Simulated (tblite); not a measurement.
# Run report: C$_{5}$H$_{14}$O$_{3}$Si$_{2}$, geometry relaxation (part 2 of 2)

The same run, continued: C$_{5}$H$_{14}$O$_{3}$Si$_{2}$, SMILES CC(=O)O[SiH2]O[SiH2]C(C)C; GFN2-xTB geometry optimisation, gas phase (tblite 0.8.0). 

Geometry of the input (Å):
```
C  4.7726  -0.0001  -0.4989
C  3.6408  -0.7786  0.1106
O  3.8048  -1.5618  1.0580
O  2.4807  -0.4890  -0.5162
Si 1.0430  -1.1975  -0.0788
O  -0.1828  -0.5944  -1.0277
Si -1.0661  0.7947  -1.1967
C  -2.6123  0.8303  -0.0837
C  -2.2934  0.8921  1.4115
C  -3.5777  -0.3452  -0.3547
H  4.5688  1.0709  -0.3872
H  4.8602  -0.2652  -1.5520
H  5.6964  -0.2369  0.0213
H  0.7328  -0.9011  1.3287
H  1.1112  -2.6510  -0.2998
H  -0.2166  1.9642  -0.8626
H  -1.4927  0.9123  -2.6048
H  -3.1483  1.7449  -0.3523
H  -1.6520  1.7523  1.6475
H  -1.7884  -0.0108  1.7652
H  -3.2208  1.0167  2.0000
H  -4.4854  -0.2444  0.2433
H  -3.1048  -1.2994  -0.1013
H  -3.8817  -0.3833  -1.4130
```

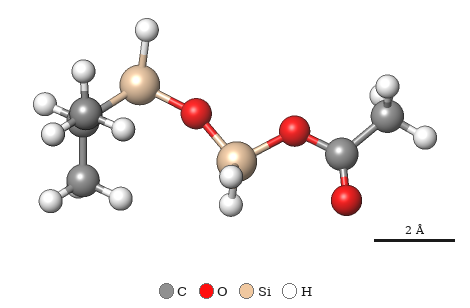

Fig. 1: The geometry at step 181 of the log (ball-and-stick view, seen at a tilt).

**Trajectory as extended XYZ, continued**
```
24
Properties=species:S:1:pos:R:3:forces:R:3 step=77 energy=-916.57194
C     4.7188   -0.0077   -0.5045    0.0020  -0.0010   0.0000
C     3.6112   -0.8407    0.0798   -0.0050  -0.0100   0.0050
O     3.7672   -1.7572    0.8404   -0.0080  -0.0030  -0.0020
O     2.4147   -0.4584   -0.3465   -0.0030   0.0010  -0.0060
Si    0.9928   -1.1870    0.0892   -0.0060   0.0030  -0.0040
O    -0.1021   -0.3539   -0.7393   -0.0150   0.0030   0.0060
Si   -1.0540    0.8884   -1.1847   -0.0190   0.0030   0.0080
C    -2.6308    0.8651   -0.1032   -0.0030  -0.0070   0.0090
C    -2.2879    0.9273    1.3857   -0.0010   0.0060  -0.0040
C    -3.4924   -0.3667   -0.3825    0.0070  -0.0020   0.0030
H     4.4828    1.0469   -0.3894    0.0020   0.0040   0.0000
H     4.7937   -0.2239   -1.5683    0.0020   0.0050  -0.0050
H     5.6594   -0.2441   -0.0169    0.0060  -0.0030   0.0020
H     0.7978   -1.0186    1.5219    0.0060  -0.0060  -0.0020
H     0.9448   -2.5435   -0.4297    0.0050   0.0010   0.0060
H    -0.3149    2.1368   -0.9880   -0.0040   0.0100  -0.0040
H    -1.3512    0.6170   -2.5896    0.0070  -0.0030  -0.0030
H    -3.2298    1.7502   -0.3455    0.0070  -0.0110   0.0040
H    -1.7160    1.8236    1.6162    0.0000  -0.0010   0.0020
H    -1.6963    0.0592    1.6707   -0.0100   0.0100  -0.0040
H    -3.1956    0.9363    1.9893    0.0090   0.0010  -0.0040
H    -4.3732   -0.3721    0.2597    0.0030   0.0020  -0.0130
H    -2.9260   -1.2759   -0.1902    0.0070   0.0030  -0.0020
H    -3.8248   -0.3814   -1.4182    0.0090  -0.0030   0.0070
24
Properties=species:S:1:pos:R:3:forces:R:3 step=103 energy=-916.57496
C     4.7307   -0.0341   -0.4910   -0.0010  -0.0090   0.0030
C     3.6091   -0.8950    0.0231   -0.0030  -0.0010   0.0050
O     3.7497   -1.8892    0.6828    0.0150   0.0050   0.0070
O     2.4172   -0.4414   -0.3391    0.0000   0.0040  -0.0090
Si    0.9895   -1.1577    0.1003    0.0040   0.0050  -0.0010
O    -0.0979   -0.2798   -0.6879    0.0030   0.0000  -0.0040
Si   -1.0665    0.9326   -1.1737   -0.0070  -0.0060   0.0020
C    -2.6527    0.8635   -0.1104    0.0030   0.0070   0.0090
C    -2.3272    0.9844    1.3783   -0.0010   0.0040   0.0060
C    -3.4409   -0.4206   -0.3679    0.0050   0.0120   0.0030
H     4.5073    1.0121   -0.2981    0.0040  -0.0100  -0.0020
H     4.8109   -0.1713   -1.5678   -0.0010   0.0040   0.0030
H     5.6652   -0.3200   -0.0180    0.0050  -0.0020  -0.0030
H     0.8304   -1.0090    1.5402   -0.0070  -0.0040  -0.0020
H     0.9036   -2.5058   -0.4344    0.0010   0.0060  -0.0020
H    -0.3640    2.2033   -0.9827   -0.0050  -0.0090  -0.0050
H    -1.3330    0.6295   -2.5787    0.0000   0.0150  -0.0050
H    -3.2944    1.7089   -0.3815   -0.0050  -0.0060   0.0000
H    -1.8101    1.9183    1.5882    0.0040  -0.0010   0.0030
H    -1.6892    0.1598    1.6902   -0.0020   0.0040  -0.0010
H    -3.2378    0.9572    1.9763   -0.0050  -0.0020  -0.0040
H    -4.3264   -0.4611    0.2662    0.0000  -0.0050  -0.0100
H    -2.8249   -1.2918   -0.1517   -0.0040   0.0100  -0.0010
H    -3.7603   -0.4730   -1.4064   -0.0010  -0.0200   0.0080
24
Properties=species:S:1:pos:R:3:forces:R:3 step=155 energy=-916.58908
C     4.8188   -0.2944   -0.4610    0.0130   0.0160  -0.0160
C     3.5766   -1.0360   -0.0498    0.0130  -0.0130   0.0220
O     3.5646   -2.0950    0.5184   -0.0030   0.0000  -0.0050
O     2.4682   -0.3880   -0.3757    0.0020  -0.0120   0.0160
Si    0.9517   -0.9537   -0.0252    0.0120   0.0020  -0.0180
O     0.0401    0.2095   -0.6472   -0.0050   0.0070  -0.0110
Si   -1.1572    1.1920   -1.1371    0.0000  -0.0050   0.0030
C    -2.7331    0.7888   -0.1316    0.0190   0.0090  -0.0020
C    -2.5778    1.2194    1.3275    0.0180  -0.0040   0.0000
C    -3.0823   -0.6980   -0.2025    0.0080   0.0150  -0.0010
H     4.8909    0.6229    0.1199   -0.0060  -0.0030   0.0060
H     4.7452   -0.0212   -1.5107    0.0080  -0.0040  -0.0070
H     5.6984   -0.9074   -0.2878   -0.0230  -0.0030   0.0010
H     0.7767   -1.0031    1.4187   -0.0070   0.0100   0.0080
H     0.7156   -2.1969   -0.7428   -0.0160   0.0120   0.0020
H    -0.6780    2.5469   -0.8629   -0.0180  -0.0020  -0.0110
H    -1.3381    0.9239   -2.5637   -0.0110  -0.0100   0.0050
H    -3.5731    1.3494   -0.5560   -0.0010  -0.0030   0.0080
H    -2.4066    2.2917    1.3991   -0.0120  -0.0140   0.0010
H    -1.7324    0.7075    1.7830   -0.0060  -0.0140   0.0040
H    -3.4727    0.9761    1.8993   -0.0040   0.0030   0.0010
H    -3.9719   -0.9121    0.3892    0.0000   0.0000   0.0040
H    -2.2602   -1.2987    0.1829    0.0130   0.0080   0.0100
H    -3.2749   -1.0041   -1.2279    0.0040   0.0050  -0.0210
24
Properties=species:S:1:pos:R:3:forces:R:3 step=181 energy=-916.59550
C     4.8169   -0.3716   -0.4507    0.0080   0.0040   0.0010
C     3.5448   -1.0758   -0.0659    0.0030   0.0040   0.0190
O     3.4852   -2.1508    0.4670   -0.0010  -0.0120  -0.0030
O     2.4684   -0.3666   -0.3702   -0.0140   0.0020  -0.0040
Si    0.9208   -0.8447   -0.0432   -0.0100   0.0040   0.0030
O     0.1021    0.4091   -0.6224   -0.0060   0.0000  -0.0030
Si   -1.1843    1.2542   -1.1454    0.0080   0.0090   0.0000
C    -2.7227    0.7678   -0.1219    0.0100  -0.0060  -0.0040
C    -2.6160    1.2262    1.3322    0.0130   0.0040  -0.0060
C    -2.9514   -0.7421   -0.1770   -0.0080  -0.0170  -0.0040
H     4.9384    0.5011    0.1882    0.0040  -0.0020  -0.0020
H     4.7438   -0.0279   -1.4792    0.0140  -0.0070  -0.0040
H     5.6669   -1.0358   -0.3270   -0.0100  -0.0020  -0.0030
H     0.7303   -0.9252    1.3980    0.0040   0.0030   0.0010
H     0.6030   -2.0525   -0.7907    0.0080   0.0180   0.0050
H    -0.7960    2.6485   -0.9475   -0.0120   0.0040   0.0070
H    -1.3727    0.8966   -2.5514   -0.0010   0.0030  -0.0130
H    -3.6010    1.2553   -0.5583   -0.0010  -0.0020   0.0010
H    -2.5108    2.3072    1.3899   -0.0060   0.0060   0.0040
H    -1.7505    0.7727    1.8109   -0.0030  -0.0150  -0.0080
H    -3.5069    0.9384    1.8903    0.0180   0.0030   0.0060
H    -3.8304   -1.0220    0.4020   -0.0180   0.0030   0.0150
H    -2.0899   -1.2686    0.2310   -0.0040   0.0020   0.0000
H    -3.0999   -1.0737   -1.2021    0.0030  -0.0090  -0.0080
24
Properties=species:S:1:pos:R:3:forces:R:3 step=207 energy=-916.59914
C     4.8162   -0.4074   -0.4397    0.0040  -0.0010   0.0040
C     3.5162   -1.0599   -0.0575    0.0010  -0.0080  -0.0020
O     3.4154   -2.1411    0.4569   -0.0050  -0.0070   0.0100
O     2.4667   -0.3057   -0.3461    0.0050   0.0080  -0.0090
Si    0.9093   -0.7590   -0.0307   -0.0080  -0.0010   0.0090
O     0.1123    0.4977   -0.6339    0.0000  -0.0050  -0.0010
Si   -1.2117    1.2745   -1.1703    0.0050   0.0100  -0.0020
C    -2.7228    0.7492   -0.1258   -0.0010  -0.0080   0.0030
C    -2.5669    1.1837    1.3314    0.0020   0.0040   0.0000
C    -2.9483   -0.7612   -0.1892    0.0050  -0.0110  -0.0010
H     4.9584    0.4796    0.1740    0.0040   0.0020   0.0020
H     4.7746   -0.0940   -1.4797   -0.0060  -0.0010  -0.0060
H     5.6384   -1.0991   -0.2847    0.0070   0.0010   0.0050
H     0.7060   -0.8223    1.4094    0.0090   0.0040   0.0080
H     0.5832   -1.9728   -0.7625    0.0030   0.0000  -0.0070
H    -0.8822    2.6863   -0.9835   -0.0090  -0.0100  -0.0110
H    -1.3776    0.8869   -2.5713   -0.0170   0.0110   0.0010
H    -3.6167    1.2390   -0.5269    0.0070  -0.0040   0.0000
H    -2.4579    2.2633    1.4056   -0.0100   0.0030   0.0040
H    -1.6838    0.7197    1.7661   -0.0080  -0.0010   0.0110
H    -3.4357    0.8854    1.9181    0.0150   0.0020  -0.0040
H    -3.8277   -1.0445    0.3888    0.0000   0.0080  -0.0100
H    -2.0868   -1.2840    0.2231    0.0070  -0.0070  -0.0100
H    -3.0905   -1.0946   -1.2151   -0.0100   0.0110   0.0060
24
Properties=species:S:1:pos:R:3:forces:R:3 step=259 energy=-916.60200
C     4.8179   -0.4239   -0.4280    0.0010   0.0000  -0.0010
C     3.5031   -1.0271   -0.0167    0.0010   0.0000   0.0020
O     3.3791   -2.0584    0.5879   -0.0020   0.0040  -0.0020
O     2.4672   -0.2903   -0.3887    0.0010  -0.0010   0.0010
Si    0.9083   -0.7157   -0.0364   -0.0030   0.0000   0.0010
O     0.1053    0.5010   -0.7102    0.0000  -0.0010  -0.0010
Si   -1.2368    1.2803   -1.1975    0.0010   0.0020   0.0000
C    -2.7166    0.7452   -0.1143   -0.0020  -0.0010   0.0010
C    -2.5028    1.1227    1.3514    0.0010   0.0000   0.0000
C    -2.9781   -0.7563   -0.2297    0.0010  -0.0020  -0.0010
H     4.9603    0.5115    0.1095   -0.0020  -0.0020  -0.0030
H     4.7975   -0.2015   -1.4920    0.0010   0.0000  -0.0010
H     5.6295   -1.1076   -0.1984   -0.0010   0.0010   0.0010
H     0.7231   -0.6977    1.4074   -0.0010   0.0010   0.0010
H     0.5769   -1.9673   -0.6993    0.0010  -0.0020  -0.0010
H    -0.9111    2.6936   -1.0190    0.0000  -0.0020   0.0000
H    -1.4493    0.9008   -2.5942    0.0020   0.0020  -0.0010
H    -3.6135    1.2673   -0.4646   -0.0010  -0.0010   0.0000
H    -2.3746    2.1973    1.4613   -0.0010  -0.0010   0.0000
H    -1.6147    0.6288    1.7400   -0.0010   0.0010   0.0020
H    -3.3561    0.8166    1.9561    0.0020   0.0010  -0.0010
H    -3.8273   -1.0471    0.3881    0.0020  -0.0010  -0.0010
H    -2.1052   -1.3162    0.1023   -0.0010   0.0010   0.0010
H    -3.1936   -1.0361   -1.2586    0.0010   0.0020   0.0000
24
Properties=species:S:1:pos:R:3:forces:R:3 step=285 energy=-916.60217
C     4.8130   -0.4301   -0.4324    0.0000  -0.0010   0.0000
C     3.4973   -1.0252   -0.0126    0.0010  -0.0010   0.0000
O     3.3709   -2.0508    0.6012    0.0010  -0.0010   0.0010
O     2.4631   -0.2889   -0.3894    0.0020   0.0000  -0.0020
Si    0.9040   -0.7122   -0.0359   -0.0010   0.0010   0.0010
O     0.1035    0.4970   -0.7254   -0.0010   0.0010   0.0020
Si   -1.2371    1.2893   -1.1953    0.0000   0.0020  -0.0020
C    -2.7145    0.7427   -0.1145   -0.0010   0.0000   0.0010
C    -2.5048    1.1205    1.3517    0.0000   0.0020   0.0020
C    -2.9643   -0.7605   -0.2319   -0.0010  -0.0010  -0.0010
H     4.9508    0.5191    0.0813    0.0010  -0.0010  -0.0030
H     4.7971   -0.2355   -1.5019    0.0010   0.0000   0.0000
H     5.6243   -1.1068   -0.1823    0.0010   0.0010   0.0020
H     0.7156   -0.6809    1.4072    0.0010   0.0000   0.0030
H     0.5748   -1.9703   -0.6872    0.0000  -0.0010  -0.0030
H    -0.9088    2.6994   -0.9968    0.0000   0.0000   0.0000
H    -1.4509    0.9306   -2.5971   -0.0010   0.0000  -0.0010
H    -3.6150    1.2584   -0.4650   -0.0010   0.0010   0.0000
H    -2.3800    2.1953    1.4615   -0.0010   0.0030   0.0020
H    -1.6164    0.6293    1.7428    0.0000   0.0000  -0.0010
H    -3.3585    0.8125    1.9549   -0.0010  -0.0030  -0.0010
H    -3.8111   -1.0589    0.3856    0.0010  -0.0010   0.0010
H    -2.0869   -1.3137    0.0991   -0.0030  -0.0020   0.0010
H    -3.1780   -1.0403   -1.2611    0.0010   0.0000  -0.0020
```

Time and hardware: the GFN2-xTB geometry optimisation behind this (24 atoms in its input) took 3.7 s of wall time on one thread of Intel Xeon Platinum 8375C. The host was shared with other jobs.
